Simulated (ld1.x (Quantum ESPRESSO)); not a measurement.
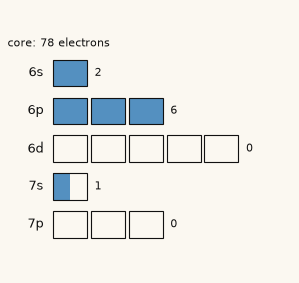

The valence shells of the reference configuration: a box for each of the 2l + 1 orbitals, shaded by the share of the shell that is filled, with the electron count at the right.

## Pseudopotential generation, with input and output: Ra

System: radium (Ra, Z = 88), core [Xe] 4f14 5d10, reference valence 6s2 6p6 6d0 7s1 7p0 (an ion of charge +1), valence charge 10.
Method: ultrasoft potential, PBE, scalar-relativistic, made with ld1.x (Quantum ESPRESSO) 7.5.

The input:
```
 &input
   title='Ra', zed=88., rel=1, dft='PBE', iswitch=3,
   config='[Rn] 5f-2 6d0 7s1 7p0',
   nld=4, rlderiv=4.80, eminld=-5.0, emaxld=5.0, deld=0.02
 /
 &inputp
   pseudotype=3, tm=.true., lloc=-2, rcloc=4.16,
   nlcc=.true., rcore=2.85,
   file_pseudopw='Ra.UPF', file_wfcaegen='ae.wfc', file_wfcncgen='nc.wfc', file_beta='beta', file_chi='chi', file_wfcusgen='us.wfc'
 /
7
6S  1  0   2.00   0.00  1.94  2.58  0.0
7S  2  0   1.00   0.00  1.94  2.58  0.0
6P  2  1   6.00   0.00  2.44  2.96  0.0
7P  3  1   0.00   0.00  2.44  2.96  0.0
6D  3  2   0.00   0.00  3.32  4.44  0.0
6D  3  2   0.00   1.05  3.32  4.44  0.0
5F  4  3  -2.00   0.05  2.68  3.10  0.0
 &test
   configts(1)='6s2 6p6 6d0 7s1 7p0'
 /
```

Run as:
```bash
ld1.x < Ra.in > Ra.out
```

Output:
```
     Program LD1 v.7.5

     !!!!!!!!!!!!!!!!!!! WARNING !!!!!!!!!!!!!!!!!!!!!!!
     Message from routine ld1_readin:
     US requires at least two energies per channel 5F
     !!!!!!!!!!!!!!!!!!!!!!!!!!!!!!!!!!!!!!!!!!!!!!!!!!!
     --------------------------- All-electron run ----------------------------

     Ra
     scalar relativistic calculation

     atomic number is 88.00
     dft =PBE   lsd =0 sic =0 latt =0  beta=0.20 tr2=1.0E-14
     Exchange-correlation= PBE
                           (   1   4   3   4   0   0   0)
     mesh =1287 r(mesh) =  99.25211 a.u. xmin = -7.00 dx = 0.01250
     1 Ry =  13.60569312 eV, c = 137.03599908

     n l     nl                  e(Ry)          e(Ha)          e(eV)
     1 0     1S 1( 2.00)     -7662.2224     -3831.1112   -104249.8460
     2 0     2S 1( 2.00)     -1408.4669      -704.2334    -19163.1679
     2 1     2P 1( 6.00)     -1186.1933      -593.0966    -16138.9817
     3 0     3S 1( 2.00)      -349.6927      -174.8463     -4757.8115
     3 1     3P 1( 6.00)      -287.2814      -143.6407     -3908.6631
     4 0     4S 1( 2.00)       -86.1139       -43.0569     -1171.6389
     4 1     4P 1( 6.00)       -65.7036       -32.8518      -893.9435
     3 2     3D 1(10.00)      -229.5703      -114.7851     -3123.4627
     5 0     5S 1( 2.00)       -18.2409        -9.1205      -248.1805
     5 1     5P 1( 6.00)       -12.1525        -6.0762      -165.3429
     4 2     4D 1(10.00)       -43.9554       -21.9777      -598.0436
     6 0     6S 1( 2.00)        -2.9874        -1.4937       -40.6456
     5 2     5D 1(10.00)        -5.5063        -2.7531       -74.9169
     4 3     4F 1(14.00)       -20.4502       -10.2251      -278.2395
     6 1     6P 1( 6.00)        -1.6314        -0.8157       -22.1958
     6 2     6D 1( 0.00)        -0.4499        -0.2249        -6.1209
     7 0     7S 1( 1.00)        -0.5664        -0.2832        -7.7065
     7 1     7P 1( 0.00)        -0.3422        -0.1711        -4.6562

     final scf error:  7.5E-15 reached in  25 iterations

     Etot =  -49948.229465 Ry,  -24974.114732 Ha, -679580.282136 eV

     Ekin =   57794.265954 Ry,   28897.132977 Ha,  786331.046839 eV
     Encl = -125637.719640 Ry,  -62818.859820 Ha,-1709388.258088 eV
     Eh   =   18767.486976 Ry,    9383.743488 Ha,  255344.668480 eV
     Exc  =    -872.262755 Ry,    -436.131377 Ha,  -11867.739367 eV

     normalization and overlap integrals

     s(1S/1S) =  1.000000  <r> =   0.0145  <r2> =    0.0003  r(max) =   0.0087
     s(2S/2S) =  1.000000  <r> =   0.0612  <r2> =    0.0044  r(max) =   0.0516
     s(2P/2P) =  1.000000  <r> =   0.0564  <r2> =    0.0039  r(max) =   0.0438
     s(3S/3S) =  1.000000  <r> =   0.1578  <r2> =    0.0285  r(max) =   0.1455
     s(3P/3P) =  1.000000  <r> =   0.1611  <r2> =    0.0301  r(max) =   0.1474
     s(4S/4S) =  1.000000  <r> =   0.3438  <r2> =    0.1333  r(max) =   0.3239
     s(4P/4P) =  1.000000  <r> =   0.3687  <r2> =    0.1543  r(max) =   0.3448
     s(3D/3D) =  1.000000  <r> =   0.1463  <r2> =    0.0250  r(max) =   0.1207
     s(5S/5S) =  1.000000  <r> =   0.7314  <r2> =    0.5980  r(max) =   0.6857
     s(5P/5P) =  1.000000  <r> =   0.8255  <r2> =    0.7652  r(max) =   0.7673
     s(4D/4D) =  1.000000  <r> =   0.3842  <r2> =    0.1700  r(max) =   0.3491
     s(6S/6S) =  1.000000  <r> =   1.6723  <r2> =    3.1273  r(max) =   1.5260
     s(5D/5D) =  1.000000  <r> =   0.9956  <r2> =    1.1293  r(max) =   0.8804
     s(4F/4F) =  1.000000  <r> =   0.3877  <r2> =    0.1772  r(max) =   0.3081
     s(6P/6P) =  1.000000  <r> =   2.0822  <r2> =    4.8851  r(max) =   1.8407
     s(6D/6D) =  1.000000  <r> =   3.5711  <r2> =   14.8534  r(max) =   2.8156
     s(7S/7S) =  1.000000  <r> =   4.2983  <r2> =   20.6699  r(max) =   3.8006
     s(7P/7P) =  1.000000  <r> =   5.6965  <r2> =   36.2502  r(max) =   5.0666

     ------------------------ End of All-electron run ------------------------

     --------------------- Generating US pseudopotential ---------------------

      Generating local potential from pseudized AE potential:
      Matching radius rcloc =   4.1600
      Enforcing V''(0)=0 (lloc=-2)

      Local pseudo, rcloc= 4.148 Estimated cut-off energy=     1.81 Ry

      Computing core charge for nlcc:

       r > 2.85 : true rho core
       r < 2.85 : rho core = a sin(br)/r    a=   0.02  b=   1.02

      Integrated core pseudo-charge :   0.06

      Wfc   6S  rcut= 1.959  Using Troullier-Martins method
      Wfc-us  6S rcutus= 2.580  Estimated cut-off energy=     8.28 Ry

      Wfc   7S  rcut= 1.959  Using Troullier-Martins method
      Wfc-us  7S rcutus= 2.580  Estimated cut-off energy=    16.54 Ry

      Wfc   6P  rcut= 2.454  Using Troullier-Martins method
      Wfc-us  6P rcutus= 2.997  Estimated cut-off energy=     9.41 Ry

      Wfc   7P  rcut= 2.454  Using Troullier-Martins method
      Wfc-us  7P rcutus= 2.997  Estimated cut-off energy=    16.97 Ry

      Wfc   6D  rcut= 3.312  Using Troullier-Martins method
      Wfc-us  6D rcutus= 4.471  Estimated cut-off energy=     5.84 Ry

      Wfc   6D  rcut= 3.312  Using Troullier-Martins method
      Wfc-us  6D rcutus= 4.471  Estimated cut-off energy=     5.88 Ry

      Wfc   5F  rcut= 2.712  Using Troullier-Martins method
      Wfc-us  5F rcutus= 3.073  Estimated cut-off energy=    18.41 Ry

     ------------------- End of pseudopotential generation -------------------

     --------------------------- All-electron run ----------------------------

     Ra
     scalar relativistic calculation

     atomic number is 88.00
     dft =PBE   lsd =0 sic =0 latt =0  beta=0.20 tr2=1.0E-14
     Exchange-correlation= PBE
                           (   1   4   3   4   0   0   0)
     mesh =1287 r(mesh) =  99.25211 a.u. xmin = -7.00 dx = 0.01250
     1 Ry =  13.60569312 eV, c = 137.03599908

     n l     nl                  e(Ry)          e(Ha)          e(eV)
     1 0     1S 1( 2.00)     -7662.2224     -3831.1112   -104249.8460
     2 0     2S 1( 2.00)     -1408.4669      -704.2334    -19163.1679
     2 1     2P 1( 6.00)     -1186.1933      -593.0966    -16138.9817
     3 0     3S 1( 2.00)      -349.6927      -174.8463     -4757.8115
     3 1     3P 1( 6.00)      -287.2814      -143.6407     -3908.6631
     4 0     4S 1( 2.00)       -86.1139       -43.0569     -1171.6389
     4 1     4P 1( 6.00)       -65.7036       -32.8518      -893.9435
     3 2     3D 1(10.00)      -229.5703      -114.7851     -3123.4627
     5 0     5S 1( 2.00)       -18.2409        -9.1205      -248.1805
     5 1     5P 1( 6.00)       -12.1525        -6.0762      -165.3429
     4 2     4D 1(10.00)       -43.9554       -21.9777      -598.0436
     6 0     6S 1( 2.00)        -2.9874        -1.4937       -40.6456
     5 2     5D 1(10.00)        -5.5063        -2.7531       -74.9169
     4 3     4F 1(14.00)       -20.4502       -10.2251      -278.2395
     6 1     6P 1( 6.00)        -1.6314        -0.8157       -22.1958
     6 2     6D 1( 0.00)        -0.4499        -0.2249        -6.1209
     7 0     7S 1( 1.00)        -0.5664        -0.2832        -7.7065
     7 1     7P 1( 0.00)        -0.3422        -0.1711        -4.6562

     final scf error:  7.5E-15 reached in  25 iterations

     Etot =  -49948.229465 Ry,  -24974.114732 Ha, -679580.282136 eV

     Ekin =   57794.265954 Ry,   28897.132977 Ha,  786331.046839 eV
     Encl = -125637.719640 Ry,  -62818.859820 Ha,-1709388.258088 eV
     Eh   =   18767.486976 Ry,    9383.743488 Ha,  255344.668480 eV
     Exc  =    -872.262755 Ry,    -436.131377 Ha,  -11867.739367 eV

     normalization and overlap integrals

     s(1S/1S) =  1.000000  <r> =   0.0145  <r2> =    0.0003  r(max) =   0.0087
     s(2S/2S) =  1.000000  <r> =   0.0612  <r2> =    0.0044  r(max) =   0.0516
     s(2P/2P) =  1.000000  <r> =   0.0564  <r2> =    0.0039  r(max) =   0.0438
     s(3S/3S) =  1.000000  <r> =   0.1578  <r2> =    0.0285  r(max) =   0.1455
     s(3P/3P) =  1.000000  <r> =   0.1611  <r2> =    0.0301  r(max) =   0.1474
     s(4S/4S) =  1.000000  <r> =   0.3438  <r2> =    0.1333  r(max) =   0.3239
     s(4P/4P) =  1.000000  <r> =   0.3687  <r2> =    0.1543  r(max) =   0.3448
     s(3D/3D) =  1.000000  <r> =   0.1463  <r2> =    0.0250  r(max) =   0.1207
     s(5S/5S) =  1.000000  <r> =   0.7314  <r2> =    0.5980  r(max) =   0.6857
     s(5P/5P) =  1.000000  <r> =   0.8255  <r2> =    0.7652  r(max) =   0.7673
     s(4D/4D) =  1.000000  <r> =   0.3842  <r2> =    0.1700  r(max) =   0.3491
     s(6S/6S) =  1.000000  <r> =   1.6723  <r2> =    3.1273  r(max) =   1.5260
     s(5D/5D) =  1.000000  <r> =   0.9956  <r2> =    1.1293  r(max) =   0.8804
     s(4F/4F) =  1.000000  <r> =   0.3877  <r2> =    0.1772  r(max) =   0.3081
     s(6P/6P) =  1.000000  <r> =   2.0822  <r2> =    4.8851  r(max) =   1.8407
     s(6D/6D) =  1.000000  <r> =   3.5711  <r2> =   14.8534  r(max) =   2.8156
     s(7S/7S) =  1.000000  <r> =   4.2983  <r2> =   20.6699  r(max) =   3.8006
     s(7P/7P) =  1.000000  <r> =   5.6965  <r2> =   36.2502  r(max) =   5.0666

     ------------------------ End of All-electron run ------------------------

     Computing logarithmic derivative in   4.78953

       Warning: n=1, l=0 expected 0 nodes, found 1
       Setting wfc to zero for this iteration
       (This warning will only be printed once per wavefunction)

       Warning: n=2, l=1 expected 0 nodes, found 1
       Setting wfc to zero for this iteration
       (This warning will only be printed once per wavefunction)

     Message from routine run_pseudo:
     Warning: convergence not achieved
     Computing logarithmic derivative in   4.78953
     Computing the partial wave expansion
     R is outside the sphere for l=    0 j= 0.00
     R is outside the sphere for l=    0 j= 0.00
     R is outside the sphere for l=    1 j= 0.00
     R is outside the sphere for l=    1 j= 0.00
     R is outside the sphere for l=    2 j= 0.00
     R is outside the sphere for l=    2 j= 0.00
     R is outside the sphere for l=    3 j= 0.00

     ---------------------- Testing the pseudopotential ----------------------

     Ra
     scalar relativistic calculation

     atomic number is 88.00   valence charge is 10.00
     dft =PBE   lsd =0 sic =0 latt =0  beta=0.20 tr2=1.0E-14
     mesh =1287 r(mesh) =  99.25211 xmin = -7.00 dx = 0.01250

     n l     nl             e AE (Ry)        e PS (Ry)    De AE-PS (Ry)
     1 0     6S   1( 2.00)       -2.98740       -3.07753        0.09013  !
     2 1     6P   1( 6.00)       -1.63136       -1.70670        0.07534  !
     3 2     6D   1( 0.00)       -0.44988       -0.49605        0.04617  !
     2 0     7S   1( 1.00)       -0.56642       -0.48885       -0.07757  !
     3 1     7P   1( 0.00)       -0.34223       -0.34073       -0.00150

     eps = 1.7E-03  iter =201

     Etot =  -49948.229465 Ry,  -24974.114732 Ha, -679580.282136 eV
     Etotps =   -47.734155 Ry,     -23.867078 Ha,    -649.456267 eV

     Ekin =      13.626293 Ry,       6.813146 Ha,     185.395156 eV
     Encl =     -70.319075 Ry,     -35.159538 Ha,    -956.739756 eV
     Ehrt =      32.664196 Ry,      16.332098 Ha,     444.419030 eV
     Ecxc =      -6.380584 Ry,      -3.190292 Ha,     -86.812270 eV
     (Ecc =      -0.012010 Ry,      -0.006005 Ha,      -0.163406 eV)
     Epseu=     -17.324985 Ry,      -8.662492 Ha,    -235.718426 eV

     ---------------------- End of pseudopotential test ----------------------
```

Outcome:

| quantity | value |
| --- | --- |
| outcome | not converged |
| hardware | 1 CPU thread, shared host |
| wall time | 2 s |

Diagnosis:

The pseudo-atom did not reach self-consistency.
